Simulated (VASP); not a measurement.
# MoSeS and WSeS: how the bands change down the column

MoSeS and WSeS in single layers of one structure, both calculated in VASP with the PBE functional and spin–orbit coupling. They differ in one element alone, Mo and W, which stand in one column of the periodic table. Each panel has its zero at its own valence-band top.

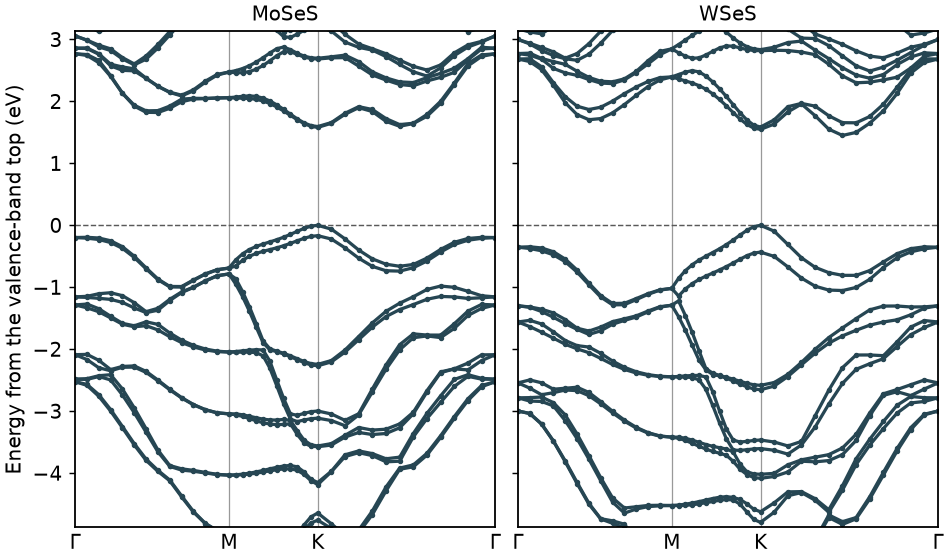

| compound | a (Å) | gap on the path (eV) | kind | valence top | conduction bottom |
| --- | --- | --- | --- | --- | --- |
| MoSeS | 3.21 | 1.58 | direct | K | K |
| WSeS | 3.22 | 1.45 | indirect | K | between K and Γ (about 46 % of the way from K) |

From MoSeS to WSeS the gap falls, from 1.58 to 1.45 eV. MoSeS is direct and WSeS is indirect. Spin–orbit coupling is included.

Wall times of the underlying runs (VASP, SCF and bands, PBE+D3(BJ), spin-orbit, 3 atoms, k-mesh 12×12×1, cutoff 350 eV), on shared hosts:

| formula | hardware | wall time |
| --- | --- | --- |
| MoSeS | 4 MPI ranks of AMD EPYC 9R45 (Zen 5) | 41 s |
| WSeS | 4 MPI ranks of Intel Xeon 6975P-C (Granite Rapids) | 55 s |
